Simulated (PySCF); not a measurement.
**NMR shielding calculation, with input and output: C6H13FSi**

- system: C6H13FSi
- method: GIAO CAM-B3LYP/def2-SVP NMR shielding, non-relativistic, gas phase (PySCF 2.14.0)

The geometry comes from this level: GFN2-xTB. Figures and captions count atoms from 1; the log counts them from 0 in places.

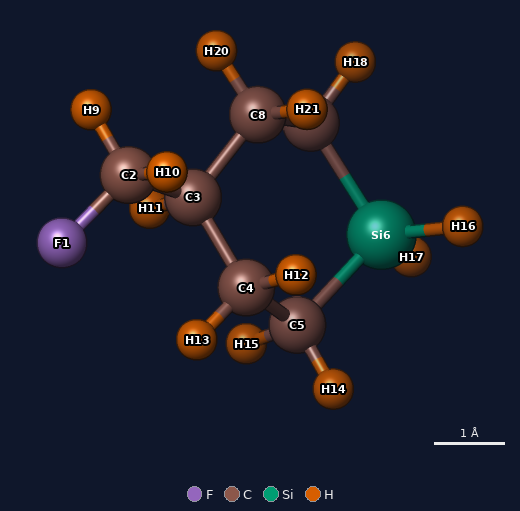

**Figure 1.** The structure as given in the input (ball-and-stick view, seen at a tilt; atoms are numbered from 1 in the order of the input). Bond lengths as drawn: C–C 1.53 Å, C–F 1.38 Å, C–H 1.09 to 1.10 Å, C–Si 1.90 Å and H–Si 1.47 Å.

### Results in brief

| quantity | value |
| --- | --- |
| outcome | converged |
| total energy | −625.302335 hartree |
| HOMO | −9.17 eV |
| LUMO | 2.38 eV |
| dipole moment | 1.37 D |
| isotropic shielding, F | 434.4 ppm |
| isotropic shielding, C | 108.2 to 186.5 ppm |
| isotropic shielding, Si | 457.2 ppm |
| isotropic shielding, H | 27.5 to 31.2 ppm |
| hardware | 1 CPU thread, shared host |
| wall time | 30 s |
| peak memory | 1.1 GiB |

### Input
```
{"job": {"xc": "CAM-B3LYP", "basis": "def2-SVP", "kind": "nmr", "pop": false}, "charge": 0, "multiplicity": 1}
F      3.218736    -0.668790     0.147076
C      2.384367     0.356161    -0.233113
C      0.954323     0.098228     0.239028
C      0.406255    -1.160660    -0.439713
C     -0.903356    -1.642614     0.180880
Si    -2.219998    -0.275347     0.113834
C     -1.261550     1.277931     0.646641
C      0.101051     1.337914    -0.040660
H      2.797055     1.269282     0.209069
H      2.439144     0.415219    -1.325501
H      0.987289    -0.074300     1.320958
H      0.254614    -0.953383    -1.502553
H      1.158365    -1.950629    -0.361678
H     -1.235306    -2.540901    -0.340121
H     -0.716654    -1.937555     1.215216
H     -2.712578    -0.110177    -1.260536
H     -3.336506    -0.549033     1.022880
H     -1.817949     2.186609     0.415549
H     -1.111131     1.274783     1.727729
H      0.641954     2.225922     0.301974
H     -0.037047     1.438284    -1.120256
```

The first line tells a small driver script what to run in PySCF; the rest is the geometry in Å.

Launched with:
```bash
OMP_NUM_THREADS=1 python <driver script> task.json out
```

### What the program printed
```
coarse grid: 17288 points
cycle   1  E = -625.1344849105  dE =  9.465e-01  |g| = 5.691e-01  |ddm| = 4.440e+00
cycle   2  E = -625.1329853559  dE =  1.500e-03  |g| = 6.317e-01  |ddm| = 1.202e+00
cycle   3  E = -625.2017621602  dE = -6.878e-02  |g| = 4.874e-02  |ddm| = 6.432e-01
cycle   4  E = -625.2021355399  dE = -3.734e-04  |g| = 2.520e-02  |ddm| = 6.605e-02
cycle   5  E = -625.2022822980  dE = -1.468e-04  |g| = 5.677e-03  |ddm| = 3.223e-02
cycle   6  E = -625.2022901055  dE = -7.808e-06  |g| = 9.401e-04  |ddm| = 7.946e-03
final grid: 160616 points
cycle   7  E = -625.3023295461  dE = -4.177e-05  |g| = 4.828e-03  |ddm| = 2.632e-02
cycle   8  E = -625.3023290028  dE =  5.432e-07  |g| = 5.343e-03  |ddm| = 1.056e-02
cycle   9  E = -625.3023349966  dE = -5.994e-06  |g| = 3.499e-04  |ddm| = 5.367e-03
cycle  10  E = -625.3023350136  dE = -1.698e-08  |g| = 1.999e-04  |ddm| = 5.897e-04
cycle  11  E = -625.3023350216  dE = -8.000e-09  |g| = 3.236e-05  |ddm| = 2.239e-04
cycle  12  E = -625.3023350219  dE = -2.676e-10  |g| = 9.083e-06  |ddm| = 4.798e-05
```

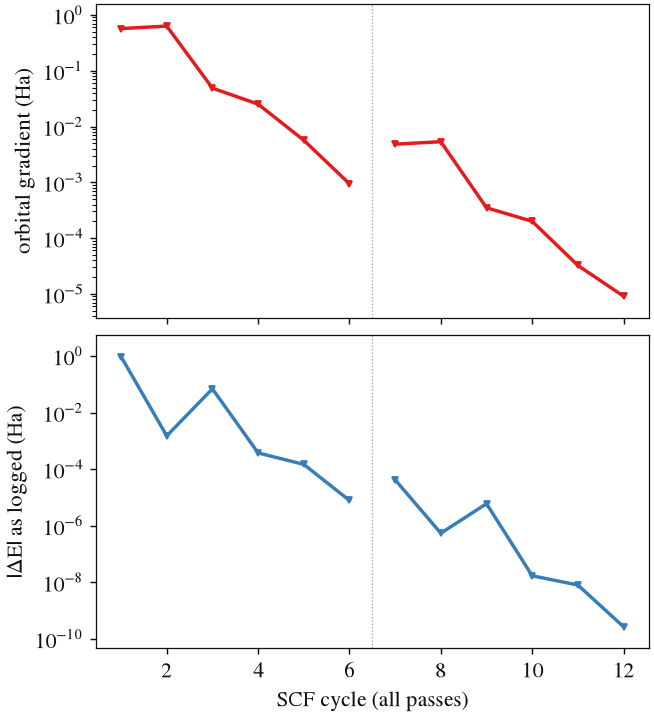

**Figure 2.** Convergence of the self-consistent field: orbital gradient and size of the energy change against the SCF cycle. The dotted line marks the change from a coarse to the final integration grid. The first 6 cycles use a coarse grid, the final grid takes over at cycle 7, and the field converges after 12 cycles in all.

```
converged SCF energy = -625.3023350219

GIAO shielding tensors (ppm)
atom      isotropic    diamagn.    paramagn.     s11        s22        s33       span
  0 F      434.388     469.299     -34.912    399.529    436.118    467.516     67.987
  1 C      108.211     242.615    -134.404     70.957     96.743    156.933     85.977
  2 C      151.128     247.727     -96.599    138.460    154.231    160.694     22.234
  3 C      165.831     247.122     -81.291    151.061    166.915    179.518     28.458
  4 C      186.471     245.692     -59.221    171.741    192.357    195.316     23.575
  5 Si     457.177     881.932    -424.755    436.586    449.142    485.802     49.216
  6 C      185.772     245.500     -59.728    171.063    191.443    194.810     23.747
  7 C      167.075     247.539     -80.464    157.506    164.593    179.125     21.619
  8 H       27.459      29.110      -1.651     22.717     29.396     30.266      7.549
  9 H       27.830      30.238      -2.408     23.552     29.325     30.612      7.060
 10 H       30.571      34.377      -3.806     27.872     29.740     34.100      6.227
 11 H       30.969      33.844      -2.875     27.482     29.695     35.730      8.249
 12 H       29.314      30.999      -1.686     23.253     29.841     34.847     11.594
 13 H       30.961      28.882       2.079     25.995     28.355     38.532     12.536
 14 H       31.250      31.273      -0.023     27.176     29.131     37.443     10.267
 15 H       27.823      30.677      -2.854     24.747     25.377     33.344      8.597
 16 H       27.762      29.540      -1.778     24.670     24.955     33.662      8.992
 17 H       31.000      28.820       2.180     26.113     28.317     38.571     12.458
 18 H       31.230      31.268      -0.038     27.169     29.098     37.422     10.253
 19 H       30.236      31.224      -0.988     24.419     29.947     36.341     11.922
 20 H       30.998      33.667      -2.669     27.601     29.878     35.515      7.914
```

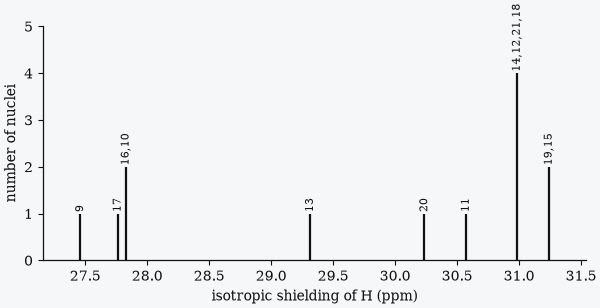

**Figure 3.** Isotropic shieldings of the hydrogen nuclei in this fixed geometry, labelled by atom number; shielding grows to the right, so chemical shift grows to the left. The least shielded is H9 (27.5 ppm), the most shielded H15 (31.2 ppm).

Hardware used: one thread of Arm Neoverse V2. The machine was shared with other jobs.
